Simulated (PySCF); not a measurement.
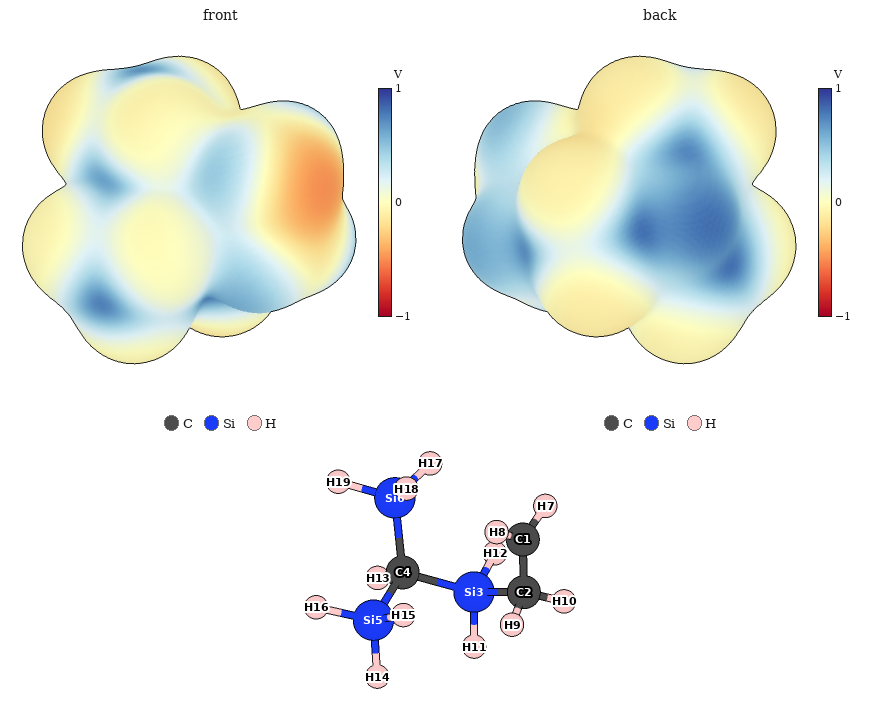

C$_{3}$H$_{13}$Si$_{3}$ (SMILES [CH2]C[SiH2]C([SiH3])[SiH3]) (doublet). The molecular electrostatic potential painted on the density surface at 0.001 e/bohr³, seen from the front and from behind; red is negative and blue positive. The bare structure is drawn below in the same view.

Geometry: GFN2-xTB.

All numbers below come from UKS B3LYP, pcH-1 on C H Si, non-relativistic, mean-field spin-orbit, GIAO (PySCF).

The calculation's input:

```
{"job": {"kind": "epr", "basis": "pcH-1"}, "charge": 0, "multiplicity": 2}
C      2.163033     0.488838     0.480849
C      1.749107    -0.886548     0.697209
Si     0.399047    -1.374542    -0.605196
C     -1.072011    -0.173847    -0.548973
Si    -1.923061    -0.113406     1.152729
Si    -0.687047     1.568946    -1.224913
H      2.870545     0.730845    -0.287912
H      1.700248     1.294495     1.014860
H      1.331415    -1.029664     1.692300
H      2.576256    -1.583017     0.560010
H     -0.042419    -2.751360    -0.324247
H      1.035212    -1.359359    -1.929785
H     -1.806147    -0.601924    -1.238493
H     -2.274451    -1.472489     1.580595
H     -1.036595     0.482380     2.154825
H     -3.150842     0.684733     1.075853
H      0.275746     1.494411    -2.326750
H     -0.182831     2.465771    -0.186065
H     -1.935010     2.144988    -1.744359
```

Run with:

```sh
OMP_NUM_THREADS=1 python probes_run.py task.json out
```

Describe the electrostatic potential map.

The most negative region (about −0.5 V) lies over the π face of C1, the most positive (about +0.8 V) over Si3, Si5 and H13.

Timing: the PySCF run behind this (19 atoms in its input) took 2 min of wall time on one thread of Arm Neoverse V2, with a peak memory of 1 GiB. The host was shared with other jobs.
